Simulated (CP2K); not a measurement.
# Near-edge X-ray absorption of fluoroform by TDDFT, part 2 of 2

Where do the core excitations of fluoroform lie (C K and F K edges), and which settings decide that?

CP2K 2026.2; core excitations of fluoroform by linear-response TDDFT with core-valence separation.

So far. Step 4 (GW2X correction, C K edge): Against PBEh(45%) in aug-cc-pVTZ, the leading line moves by +6.44 eV, to 296.19 eV. Step 6 (GW2X correction, F K edge): Against PBEh(45%) in aug-cc-pVTZ, the leading line moves by +4.58 eV, to 688.68 eV.

### 7. Another functional, C K edge

Level of this step: core excitations by linear-response TDDFT with core-valence separation, all-electron GAPW, BHandHLYP (CP2K).

Changed: functional from PBEh(45%) to BHandHLYP.

run.inp reads:

```
&GLOBAL
  PROJECT mol
  RUN_TYPE ENERGY
  PRINT_LEVEL LOW
  PREFERRED_DIAG_LIBRARY SCALAPACK
&END GLOBAL
&FORCE_EVAL
  &DFT
    BASIS_SET_FILE_NAME EMSL_BASIS_SETS
    POTENTIAL_FILE_NAME POTENTIAL
    AUTO_BASIS RI_XAS MEDIUM
    CHARGE 0
    &MGRID
      CUTOFF 300
      REL_CUTOFF 50
      NGRIDS 5
    &END MGRID
    &QS
      METHOD GAPW
    &END QS
    &POISSON
      PERIODIC NONE
      PSOLVER WAVELET
    &END POISSON
    &SCF
      SCF_GUESS ATOMIC
      EPS_SCF 1.0E-07
      MAX_SCF 60
    &END SCF
    &XC
      &XC_FUNCTIONAL
        &HYB_GGA_XC_BHANDHLYP
        &END HYB_GGA_XC_BHANDHLYP
      &END XC_FUNCTIONAL
      &HF
        FRACTION 0.5
        &MEMORY
          MAX_MEMORY 3000
        &END MEMORY
      &END HF
    &END XC
    &XAS_TDP
      &DONOR_STATES
        DEFINE_EXCITED BY_INDEX
        ATOM_LIST 2
        STATE_TYPES 1s
        N_SEARCH 4
        LOCALIZE
      &END DONOR_STATES
      TAMM_DANCOFF T
      N_EXCITED 30
      GRID C 150 200
      &KERNEL
        RI_REGION 3
        &XC_FUNCTIONAL
          &HYB_GGA_XC_BHANDHLYP
          &END HYB_GGA_XC_BHANDHLYP
        &END XC_FUNCTIONAL
        &EXACT_EXCHANGE
          FRACTION 0.5
        &END EXACT_EXCHANGE
      &END KERNEL
    &END XAS_TDP
    &LOCALIZE
    &END LOCALIZE
  &END DFT
  &SUBSYS
    &CELL
      ABC 11 11 11
      PERIODIC NONE
    &END CELL
    &TOPOLOGY
      &CENTER_COORDINATES
      &END CENTER_COORDINATES
    &END TOPOLOGY
    &COORD
      F     1.090207   -0.688799   -0.360835
      C    -0.000289    0.004090    0.066089
      F    -1.120681   -0.640518   -0.359503
      F     0.029144    1.236903   -0.507137
      H     0.001619    0.088324    1.161387
    &END COORD
    &KIND F
      BASIS_SET aug-cc-pVTZ
      POTENTIAL ALL
    &END KIND
    &KIND C
      BASIS_SET aug-cc-pVTZ
      POTENTIAL ALL
    &END KIND
    &KIND H
      BASIS_SET aug-cc-pVTZ
      POTENTIAL ALL
    &END KIND
  &END SUBSYS
&END FORCE_EVAL
```

Run with:

```bash
$ OMP_NUM_THREADS=2 cp2k.psmp -i run.inp -o run.out
```

Numbers of over 12 decimals in the logs are rounded to 6 here.

The log of the run:

```text
 [... SCF ...]
 Total energy:                                              -338.243898
 [...]
  # Start of calculations for donor state of type 1s for atom   2 of kind C
    The following localized MO(s) have been associated with the donor state(s)
    based on the overlap with the components of a minimal STO basis:
                                             Spin   MO index     overlap(sum)
                                                1          4          1.00197
    The next best overlap for spin 1 is 0.00000 for MO with index    1
    Mulliken population analysis retricted to the associated MO(s) yields:
                                                  Spin  MO index     charge
                                                     1         4      1.003
    Calculations done:
    First singlet XAS excitation energy (eV):                291.706936
  !===========================================================================!
  !     End of TDDFPT driven X-rays absorption spectroscopy calculations      !
  !===========================================================================!
 ENERGY| Total FORCE_EVAL ( QS ) energy [hartree]           -338.243898
```

It took 40 s on 2 threads of Arm Neoverse V2, shared host; peak memory 2.3 GiB.

Against PBEh(45%) in aug-cc-pVTZ, the leading line moves by +1.96 eV, to 291.71 eV; the strength of C2's goes from 0.0828 to 0.0890.

### 8. Another functional, F K edge

Changed: functional from PBEh(45%) to PBEh(60%).

run.inp reads:

```
&GLOBAL
  PROJECT mol
  RUN_TYPE ENERGY
  PRINT_LEVEL LOW
  PREFERRED_DIAG_LIBRARY SCALAPACK
&END GLOBAL
&FORCE_EVAL
  &DFT
    BASIS_SET_FILE_NAME EMSL_BASIS_SETS
    POTENTIAL_FILE_NAME POTENTIAL
    AUTO_BASIS RI_XAS MEDIUM
    CHARGE 0
    &MGRID
      CUTOFF 300
      REL_CUTOFF 50
      NGRIDS 5
    &END MGRID
    &QS
      METHOD GAPW
    &END QS
    &POISSON
      PERIODIC NONE
      PSOLVER WAVELET
    &END POISSON
    &SCF
      SCF_GUESS ATOMIC
      EPS_SCF 1.0E-07
      MAX_SCF 60
    &END SCF
    &XC
      &XC_FUNCTIONAL
        &HYB_GGA_XC_PBEH
          _BETA 0.60
        &END HYB_GGA_XC_PBEH
      &END XC_FUNCTIONAL
      &HF
        FRACTION 0.6
        &MEMORY
          MAX_MEMORY 3000
        &END MEMORY
      &END HF
    &END XC
    &XAS_TDP
      &DONOR_STATES
        DEFINE_EXCITED BY_INDEX
        ATOM_LIST 1
        STATE_TYPES 1s
        N_SEARCH 4
        LOCALIZE
      &END DONOR_STATES
      TAMM_DANCOFF T
      N_EXCITED 30
      GRID F 150 200
      &KERNEL
        RI_REGION 3
        &XC_FUNCTIONAL
          &HYB_GGA_XC_PBEH
            _BETA 0.60
          &END HYB_GGA_XC_PBEH
        &END XC_FUNCTIONAL
        &EXACT_EXCHANGE
          FRACTION 0.6
        &END EXACT_EXCHANGE
      &END KERNEL
    &END XAS_TDP
    &LOCALIZE
    &END LOCALIZE
  &END DFT
  &SUBSYS
    &CELL
      ABC 11 11 11
      PERIODIC NONE
    &END CELL
    &TOPOLOGY
      &CENTER_COORDINATES
      &END CENTER_COORDINATES
    &END TOPOLOGY
    &COORD
      F     1.090207   -0.688799   -0.360835
      C    -0.000289    0.004090    0.066089
      F    -1.120681   -0.640518   -0.359503
      F     0.029144    1.236903   -0.507137
      H     0.001619    0.088324    1.161387
    &END COORD
    &KIND F
      BASIS_SET aug-cc-pVTZ
      POTENTIAL ALL
    &END KIND
    &KIND C
      BASIS_SET aug-cc-pVTZ
      POTENTIAL ALL
    &END KIND
    &KIND H
      BASIS_SET aug-cc-pVTZ
      POTENTIAL ALL
    &END KIND
  &END SUBSYS
&END FORCE_EVAL
```

The log of the run:

```text
 [... SCF ...]
 Total energy:                                              -338.058684
 [...]
  # Start of calculations for donor state of type 1s for atom   1 of kind F
    The following localized MO(s) have been associated with the donor state(s)
    based on the overlap with the components of a minimal STO basis:
                                             Spin   MO index     overlap(sum)
                                                1          2          0.99912
    The next best overlap for spin 1 is 0.00000 for MO with index    1
    Mulliken population analysis retricted to the associated MO(s) yields:
                                                  Spin  MO index     charge
                                                     1         2      1.000
    Calculations done:
    First singlet XAS excitation energy (eV):                690.573267
  !===========================================================================!
  !     End of TDDFPT driven X-rays absorption spectroscopy calculations      !
  !===========================================================================!
 ENERGY| Total FORCE_EVAL ( QS ) energy [hartree]           -338.058684
```

Elapsed: 42 s, on 2 threads; peak memory 2.3 GiB.

Against PBEh(45%) in aug-cc-pVTZ, the leading line moves by +6.47 eV, to 690.57 eV; the strength of F1's goes from 0.0333 to 0.0470. The next line of F1 over the strength cut lies 2.02 eV higher, against 0.70.

### 9. GW2X on another functional, C K edge

Changed: functional from PBEh(45%) to BHandHLYP and GW2X switched on. The orbitals of the earlier run with this functional and basis are copied in, so most of the SCF is skipped.

run.inp reads:

```
&GLOBAL
  PROJECT mol
  RUN_TYPE ENERGY
  PRINT_LEVEL LOW
  PREFERRED_DIAG_LIBRARY SCALAPACK
&END GLOBAL
&FORCE_EVAL
  &DFT
    BASIS_SET_FILE_NAME EMSL_BASIS_SETS
    POTENTIAL_FILE_NAME POTENTIAL
    AUTO_BASIS RI_XAS MEDIUM
    CHARGE 0
    &MGRID
      CUTOFF 300
      REL_CUTOFF 50
      NGRIDS 5
    &END MGRID
    &QS
      METHOD GAPW
    &END QS
    &POISSON
      PERIODIC NONE
      PSOLVER WAVELET
    &END POISSON
    &SCF
      SCF_GUESS RESTART
      EPS_SCF 1.0E-07
      MAX_SCF 60
    &END SCF
    &XC
      &XC_FUNCTIONAL
        &HYB_GGA_XC_BHANDHLYP
        &END HYB_GGA_XC_BHANDHLYP
      &END XC_FUNCTIONAL
      &HF
        FRACTION 0.5
        &MEMORY
          MAX_MEMORY 3000
        &END MEMORY
      &END HF
    &END XC
    &XAS_TDP
      &DONOR_STATES
        DEFINE_EXCITED BY_INDEX
        ATOM_LIST 2
        STATE_TYPES 1s
        N_SEARCH 4
        LOCALIZE
      &END DONOR_STATES
      TAMM_DANCOFF T
      N_EXCITED 30
      GRID C 150 200
      &KERNEL
        RI_REGION 3
        &XC_FUNCTIONAL
          &HYB_GGA_XC_BHANDHLYP
          &END HYB_GGA_XC_BHANDHLYP
        &END XC_FUNCTIONAL
        &EXACT_EXCHANGE
          FRACTION 0.5
        &END EXACT_EXCHANGE
      &END KERNEL
      &GW2X
      &END GW2X
    &END XAS_TDP
    &LOCALIZE
    &END LOCALIZE
  &END DFT
  &SUBSYS
    &CELL
      ABC 11 11 11
      PERIODIC NONE
    &END CELL
    &TOPOLOGY
      &CENTER_COORDINATES
      &END CENTER_COORDINATES
    &END TOPOLOGY
    &COORD
      F     1.090207   -0.688799   -0.360835
      C    -0.000289    0.004090    0.066089
      F    -1.120681   -0.640518   -0.359503
      F     0.029144    1.236903   -0.507137
      H     0.001619    0.088324    1.161387
    &END COORD
    &KIND F
      BASIS_SET aug-cc-pVTZ
      POTENTIAL ALL
    &END KIND
    &KIND C
      BASIS_SET aug-cc-pVTZ
      POTENTIAL ALL
    &END KIND
    &KIND H
      BASIS_SET aug-cc-pVTZ
      POTENTIAL ALL
    &END KIND
  &END SUBSYS
&END FORCE_EVAL
```

The log of the run:

```text
 [... SCF ...]
 Total energy:                                              -338.243898
 [...]
  # Start of calculations for donor state of type 1s for atom   2 of kind C
    The following localized MO(s) have been associated with the donor state(s)
    based on the overlap with the components of a minimal STO basis:
                                             Spin   MO index     overlap(sum)
                                                1          4          1.00197
[...]
5                       -0.001222
      Final GW2X shift for this donor MO (eV):   3.996979
    Calculations done:
    First singlet XAS excitation energy (eV):                295.703919
    Ionization potentials for XPS (GW2X):                    299.607960
  !===========================================================================!
  !     End of TDDFPT driven X-rays absorption spectroscopy calculations      !
  !===========================================================================!
 ENERGY| Total FORCE_EVAL ( QS ) energy [hartree]           -336.890948
```

Run time: 21 s. Hardware: 2 threads; peak memory 2.5 GiB; 37 s of CPU time.

The closing ENERGY line (-336.891 Ha) differs from the SCF total energy (-338.244 Ha); it is printed after the GW2X step and isn't used here.

Against PBEh(45%) in aug-cc-pVTZ, the leading line moves by +5.95 eV, to 295.70 eV.

| atom | GW2X shift (eV) | core ionisation energy (eV) | leading line (eV) | term value (eV) |
| --- | --- | --- | --- | --- |
| C2 | 4.00 | 299.61 | 295.70 | 3.91 |

### 10. Another basis, F K edge

Changed: basis from aug-cc-pVTZ to 6-31G*.

run.inp reads:

```
&GLOBAL
  PROJECT mol
  RUN_TYPE ENERGY
  PRINT_LEVEL LOW
  PREFERRED_DIAG_LIBRARY SCALAPACK
&END GLOBAL
&FORCE_EVAL
  &DFT
    BASIS_SET_FILE_NAME EMSL_BASIS_SETS
    POTENTIAL_FILE_NAME POTENTIAL
    AUTO_BASIS RI_XAS MEDIUM
    CHARGE 0
    &MGRID
      CUTOFF 300
      REL_CUTOFF 50
      NGRIDS 5
    &END MGRID
    &QS
      METHOD GAPW
    &END QS
    &POISSON
      PERIODIC NONE
      PSOLVER WAVELET
    &END POISSON
    &SCF
      SCF_GUESS ATOMIC
      EPS_SCF 1.0E-07
      MAX_SCF 60
    &END SCF
    &XC
      &XC_FUNCTIONAL
        &HYB_GGA_XC_PBEH
          _BETA 0.45
        &END HYB_GGA_XC_PBEH
      &END XC_FUNCTIONAL
      &HF
        FRACTION 0.45
        &MEMORY
          MAX_MEMORY 3000
        &END MEMORY
      &END HF
    &END XC
    &XAS_TDP
      &DONOR_STATES
        DEFINE_EXCITED BY_INDEX
        ATOM_LIST 1
        STATE_TYPES 1s
        N_SEARCH 4
        LOCALIZE
      &END DONOR_STATES
      TAMM_DANCOFF T
      N_EXCITED 30
      GRID F 150 200
      &KERNEL
        RI_REGION 3
        &XC_FUNCTIONAL
          &HYB_GGA_XC_PBEH
            _BETA 0.45
          &END HYB_GGA_XC_PBEH
        &END XC_FUNCTIONAL
        &EXACT_EXCHANGE
          FRACTION 0.45
        &END EXACT_EXCHANGE
      &END KERNEL
    &END XAS_TDP
    &LOCALIZE
    &END LOCALIZE
  &END DFT
  &SUBSYS
    &CELL
      ABC 11 11 11
      PERIODIC NONE
    &END CELL
    &TOPOLOGY
      &CENTER_COORDINATES
      &END CENTER_COORDINATES
    &END TOPOLOGY
    &COORD
      F     1.090207   -0.688799   -0.360835
      C    -0.000289    0.004090    0.066089
      F    -1.120681   -0.640518   -0.359503
      F     0.029144    1.236903   -0.507137
      H     0.001619    0.088324    1.161387
    &END COORD
    &KIND F
      BASIS_SET 6-31G*
      POTENTIAL ALL
    &END KIND
    &KIND C
      BASIS_SET 6-31G*
      POTENTIAL ALL
    &END KIND
    &KIND H
      BASIS_SET 6-31G*
      POTENTIAL ALL
    &END KIND
  &END SUBSYS
&END FORCE_EVAL
```

The log of the run:

```text
 [... SCF ...]
 Total energy:                                              -337.907604
 [...]
  # Start of calculations for donor state of type 1s for atom   1 of kind F
    The following localized MO(s) have been associated with the donor state(s)
    based on the overlap with the components of a minimal STO basis:
                                             Spin   MO index     overlap(sum)
                                                1          2          0.99903
    The next best overlap for spin 1 is 0.00000 for MO with index    1
    Mulliken population analysis retricted to the associated MO(s) yields:
                                                  Spin  MO index     charge
                                                     1         2      0.999
    Calculations done:
    First singlet XAS excitation energy (eV):                684.495486
  !===========================================================================!
  !     End of TDDFPT driven X-rays absorption spectroscopy calculations      !
  !===========================================================================!
 ENERGY| Total FORCE_EVAL ( QS ) energy [hartree]           -337.907604
```

Wall time 11 s (2 threads); peak memory 0.98 GiB.

Against PBEh(45%) in aug-cc-pVTZ, the leading line moves by +0.40 eV, to 684.50 eV; the strength of F1's goes from 0.0333 to 0.0425. The next line of F1 over the strength cut lies 2.50 eV higher, against 0.70.

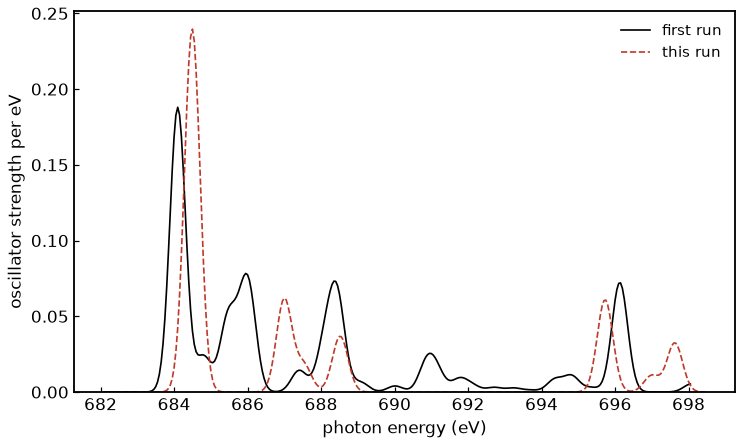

This run beside the first.

### 11. Another basis, C K edge

Changed: basis from aug-cc-pVTZ to aug-pc-1.

run.inp reads:

```
&GLOBAL
  PROJECT mol
  RUN_TYPE ENERGY
  PRINT_LEVEL LOW
  PREFERRED_DIAG_LIBRARY SCALAPACK
&END GLOBAL
&FORCE_EVAL
  &DFT
    BASIS_SET_FILE_NAME EMSL_BASIS_SETS
    POTENTIAL_FILE_NAME POTENTIAL
    AUTO_BASIS RI_XAS MEDIUM
    CHARGE 0
    &MGRID
      CUTOFF 300
      REL_CUTOFF 50
      NGRIDS 5
    &END MGRID
    &QS
      METHOD GAPW
    &END QS
    &POISSON
      PERIODIC NONE
      PSOLVER WAVELET
    &END POISSON
    &SCF
      SCF_GUESS ATOMIC
      EPS_SCF 1.0E-07
      MAX_SCF 60
    &END SCF
    &XC
      &XC_FUNCTIONAL
        &HYB_GGA_XC_PBEH
          _BETA 0.45
        &END HYB_GGA_XC_PBEH
      &END XC_FUNCTIONAL
      &HF
        FRACTION 0.45
        &MEMORY
          MAX_MEMORY 3000
        &END MEMORY
      &END HF
    &END XC
    &XAS_TDP
      &DONOR_STATES
        DEFINE_EXCITED BY_INDEX
        ATOM_LIST 2
        STATE_TYPES 1s
        N_SEARCH 4
        LOCALIZE
      &END DONOR_STATES
      TAMM_DANCOFF T
      N_EXCITED 30
      GRID C 150 200
      &KERNEL
        RI_REGION 3
        &XC_FUNCTIONAL
          &HYB_GGA_XC_PBEH
            _BETA 0.45
          &END HYB_GGA_XC_PBEH
        &END XC_FUNCTIONAL
        &EXACT_EXCHANGE
          FRACTION 0.45
        &END EXACT_EXCHANGE
      &END KERNEL
    &END XAS_TDP
    &LOCALIZE
    &END LOCALIZE
  &END DFT
  &SUBSYS
    &CELL
      ABC 11 11 11
      PERIODIC NONE
    &END CELL
    &TOPOLOGY
      &CENTER_COORDINATES
      &END CENTER_COORDINATES
    &END TOPOLOGY
    &COORD
      F     1.090207   -0.688799   -0.360835
      C    -0.000289    0.004090    0.066089
      F    -1.120681   -0.640518   -0.359503
      F     0.029144    1.236903   -0.507137
      H     0.001619    0.088324    1.161387
    &END COORD
    &KIND F
      BASIS_SET aug-pc-1
      POTENTIAL ALL
    &END KIND
    &KIND C
      BASIS_SET aug-pc-1
      POTENTIAL ALL
    &END KIND
    &KIND H
      BASIS_SET aug-pc-1
      POTENTIAL ALL
    &END KIND
  &END SUBSYS
&END FORCE_EVAL
```

The log of the run:

```text
 [... SCF ...]
 Total energy:                                              -337.860586
 [...]
  # Start of calculations for donor state of type 1s for atom   2 of kind C
    The following localized MO(s) have been associated with the donor state(s)
    based on the overlap with the components of a minimal STO basis:
                                             Spin   MO index     overlap(sum)
                                                1          4          1.00045
    The next best overlap for spin 1 is 0.00000 for MO with index    1
    Mulliken population analysis retricted to the associated MO(s) yields:
                                                  Spin  MO index     charge
                                                     1         4      1.001
    Calculations done:
    First singlet XAS excitation energy (eV):                289.837476
  !===========================================================================!
  !     End of TDDFPT driven X-rays absorption spectroscopy calculations      !
  !===========================================================================!
 ENERGY| Total FORCE_EVAL ( QS ) energy [hartree]           -337.860586
```

It took 20 s on 2 threads; peak memory 1.1 GiB.

Against PBEh(45%) in aug-cc-pVTZ, the leading line moves by +0.09 eV, to 289.84 eV.

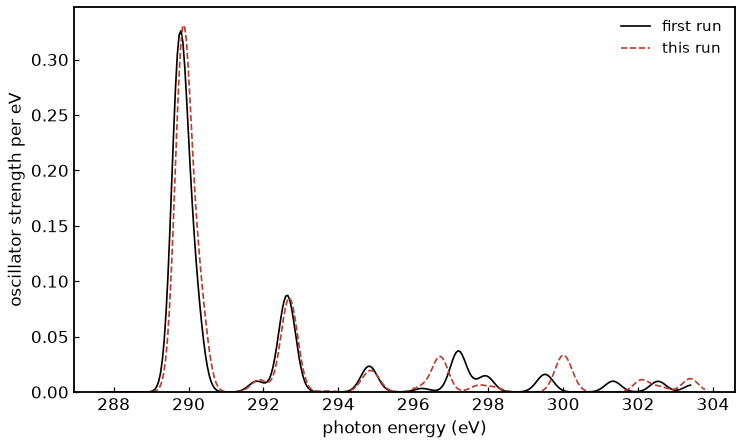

This run beside the first.

### 12. The C K edge level by level

| level | exact exchange (%) | C2 (eV) |
| --- | --- | --- |
| PBEh(45%) | 45 | 289.75 |
| BHandHLYP | 50 | 291.71 |
| PBEh(45%) + GW2X | 45 | 296.19 |
| BHandHLYP + GW2X | 50 | 295.70 |

Leading lines.

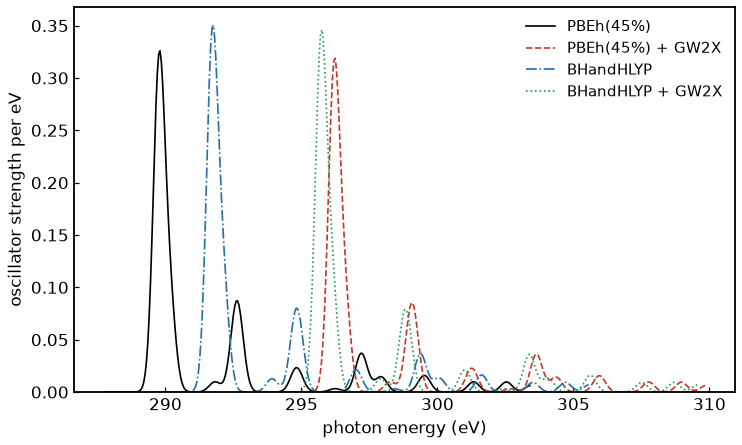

The spectrum at each level.

### 13. The F K edge level by level

| level | exact exchange (%) | F1 (eV) |
| --- | --- | --- |
| PBEh(45%) | 45 | 684.10 |
| PBEh(60%) | 60 | 690.57 |
| PBEh(45%) + GW2X | 45 | 688.68 |

Leading lines.

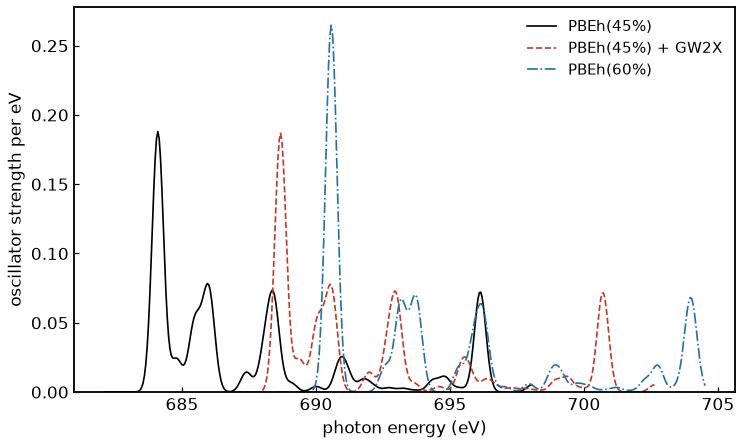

The spectrum at each level.

### 14. Outcome

- C 1s ionisation energy, PBEh(45%) + GW2X: C2 299.45 eV
- F 1s ionisation energy, PBEh(45%) + GW2X: F1 691.20 eV
- C K edge, leading lines, PBEh(45%) + GW2X: C2 296.19 eV
- F K edge, leading lines, PBEh(45%) + GW2X: F1 688.68 eV

In words: With GW2X the ionisation energy of C2 follows the functional less (299.45 and 299.61 eV) than the term value does (3.26 and 3.91 eV). At the C K edge the leading line of C2 moves from 289.8 eV (PBEh(45%)) to 291.7 eV (BHandHLYP); with GW2X it lies at 296.2 eV (PBEh(45%)) and 295.7 eV (BHandHLYP). At the F K edge the leading line of F1 moves from 684.1 eV (PBEh(45%)) to 690.6 eV (PBEh(60%)); with GW2X it lies at 688.7 eV (PBEh(45%)). Lines are vertical, at one geometry, with no vibrational structure. GW2X ionisation energies and lines can be off by 1 to 2 eV either way, and a good line position may hide errors that cancel. These values hold no scalar relativity, about 0.1 eV for C 1s. Rydberg lines, and the discretised continuum above threshold, depend on the basis and the box.

[Banner, clock and machine lines of the logs are left out without a mark of their own.]

[Logs are printed without paths, hosts, clocks, repeated set-up lines and the standing remarks that a program may print on its own settings, such as how far it seeks lower states.]

[Hosts, paths, dates, database ids (printed as entryN), source tags and the programs' standing remarks are cut or masked in the printed files.]
